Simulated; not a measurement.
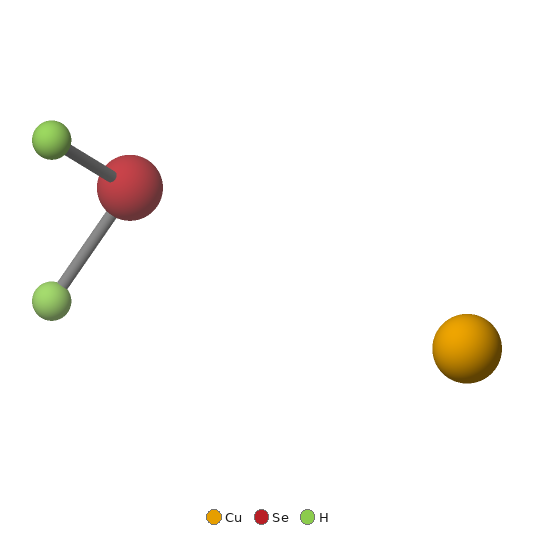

Charge +1, singlet. Geometry: a pair of rigid molecules at a changed separation. Properties computed with RKS PBE0-D4/def2-TZVPPD.

What is the LUMO energy (Kohn–Sham orbital)?

Answer. −9.40 eV.

What is the HOMO energy (Kohn–Sham orbital)?

Answer. −10.97 eV.

The PBE0-D4/def2-TZVPPD run behind this (4 atoms in its input) took 2.1 s of wall time on 2 threads of Intel Xeon Platinum 8488C. The host was shared, and the program was a development build.
